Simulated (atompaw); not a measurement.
# Run report: Sm, pseudopotential generation

Samarium (Sm, Z = 62), core [Kr] 4d10 5s2, reference valence 4f6 5p6 5d0 6s1.5 6p0.5, valence charge 14. Level asked for: PAW (atompaw) potential, PBE, scalar-relativistic, made with atompaw 4.2.0.5.

## What the run reported

```tsv
quantity	value
outcome	ended with an error
hardware	1 CPU thread, shared host
wall time	14 s
```

## What went wrong

The generator stopped with the message “atompaw: The overlap operator has at least one negative eigenvalue!”. In words: the overlap operator built from these waves and projectors is not positive definite.

## The input
```
Sm 62
GGA-PBE scalarrelativistic loggrid 2001 logderivrange -4 5 226
6 6 5 4 0 0
6 0 1.5
6 1 0.5
5 2 0
4 3 6
0 0 0
c
c
c
c
c
v
c
c
c
v
v
c
c
v
v
3
3.00 2.40 2.50 1.80
y
0.1
n
n
y
2
n
y
3.1
n
custom rrkj vanderbiltortho sinc
bessel
2.90
2.90
1.90
3.00
3.00
3.00
0.95
0.95
```

The lines that ask for output files, and the closing END, are left off the end of the input.

Command:
```bash
atompaw < Sm.input > Sm.log
```

## The program's output
```
 Completed calculations for Sm (AE)

 Exchange-correlation type: GGA, Perdew-Burke-Ernzerhof

 Radial integration grid is logarithmic
 r0 =   1.0892634E-04 h =   6.7534333E-03   n =      2001 rmax =   8.0000000E+01

 Scalar relativistic calculation

 AEatom converged in  36 iterations
   nz     =  62.00
   delta  =       1.706531129254E-14

 All Electron Orbital energies:
  n  l      occupancy      energy
  1  0      2.0000000E+00 -3.4309832E+03
  2  0      2.0000000E+00 -5.6069245E+02
  3  0      2.0000000E+00 -1.2288195E+02
  4  0      2.0000000E+00 -2.4455175E+01
  5  0      2.0000000E+00 -3.2299491E+00
  6  0      1.5000000E+00 -2.9072219E-01
  2  1      6.0000000E+00 -5.0013121E+02
  3  1      6.0000000E+00 -1.0395314E+02
  4  1      6.0000000E+00 -1.8236109E+01
  5  1      6.0000000E+00 -1.7566676E+00
  6  1      5.0000000E-01 -1.1114361E-01
  3  2      1.0000000E+01 -7.8340859E+01
  4  2      1.0000000E+01 -9.5141749E+00
  5  2      0.0000000E+00 -1.6014295E-01
  4  3      6.0000000E+00 -2.2948844E-01

 Total energy
   Total                    :   -20854.33675682269677

 ---
 Completed calculations for Sm (SC)

 Exchange-correlation type: GGA, Perdew-Burke-Ernzerhof

 Radial integration grid is logarithmic
 r0 =   1.0892634E-04 h =   6.7534333E-03   n =      2001 rmax =   8.0000000E+01

 Scalar relativistic calculation

 SCatom converged in   4 iterations
   nz     =  62.00
   delta  =       5.331285710722E-14

 Valence Electron Orbital energies:
  n  l      occupancy      energy
   6  0      1.5000000E+00 -2.9072218E-01
   5  1      6.0000000E+00 -1.7566676E+00
   6  1      5.0000000E-01 -1.1114361E-01
   5  2      0.0000000E+00 -1.6014296E-01
   4  3      6.0000000E+00 -2.2948844E-01

 Total energy
   Total                    :   -20854.33675683655747
   Valence                  :     -565.40130970954283

 PAW parameters:
       lmax =            3
         rc =    3.0036347465589861
        irc =         1515
   rc_shape =    2.4035595497270434
    rc_vloc =    2.5029578784114674
    rc_core =    1.8099364278012418
   Vloc: truncated form - Vps(r)=A.sin(qr)/r for r<rc
   Projector type: RRKJ pseudization + Vanderbilt ortho.
   Sinc^2 compensation charge shape zeroed at   2.4036E+00

 Number of basis functions     8
 No.   n  nodes  l      Energy         Cp coeff         Occ
  1    6    5    0   -0.2907222E+00 -0.2482828E+01  0.1500000E+01
  2  999    6    0    0.1000000E+00  0.4860860E+00  0.0000000E+00
  3    5    3    1   -0.1756668E+01 -0.1345366E+01  0.6000000E+01
  4    6    4    1   -0.1111436E+00 -0.6095845E+01  0.5000000E+00
  5    5    2    2   -0.1601430E+00  0.3340102E+01  0.0000000E+00
  6  999    3    2    0.2000000E+01  0.3136759E+01  0.0000000E+00
  7    4    0    3   -0.2294884E+00 -0.2403711E+00  0.6000000E+01
  8  999    1    3    0.3100000E+01 -0.1178103E-01  0.0000000E+00

 Eigenvalues of overlap operator (in the basis of projectors):
    1       -1.94289423E-01
    2       -4.70928087E-02
    3        1.70573891E-01
    4        1.71155496E+00
    5        2.39565524E+00
    6        4.41885048E+00
    7        1.02074916E+01
    8        3.33357647E+01

The overlap operator has at least one negative eigenvalue!
It might be not positive definite...
Program is stopping.
This probably means that your projectors are too similar
or that your PAW basis is incomplete.
Advice: try to change your input parameters (f.i. : reference energies).
```

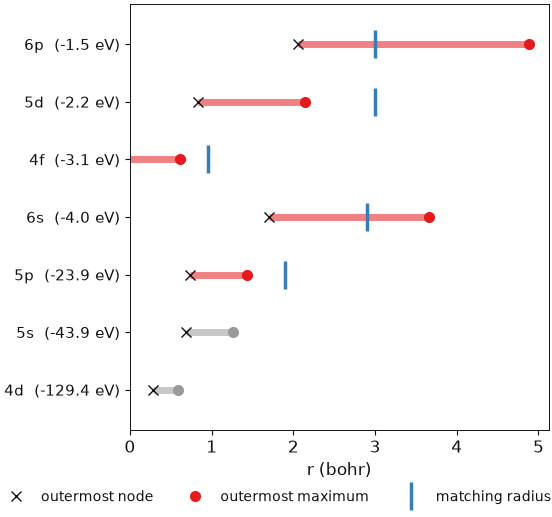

**Figure 1.** Outer shells of the all-electron reference atom: each bar runs from the outermost node (or the nucleus) to the outermost maximum of u(r); the tick is the radius chosen for the pseudo-wave. Shells without a tick have no pseudo-wave of their own. Levels, nodes and maxima are from ld1.x, scalar-relativistic.

- Radii against the shells: 5p: 1.90 bohr, outside the maximum; 6s: 2.90 bohr, between node and maximum; 4f: 0.95 bohr, outside the maximum; 5d: 3.00 bohr, outside the maximum; 6p: 3.00 bohr, between node and maximum.
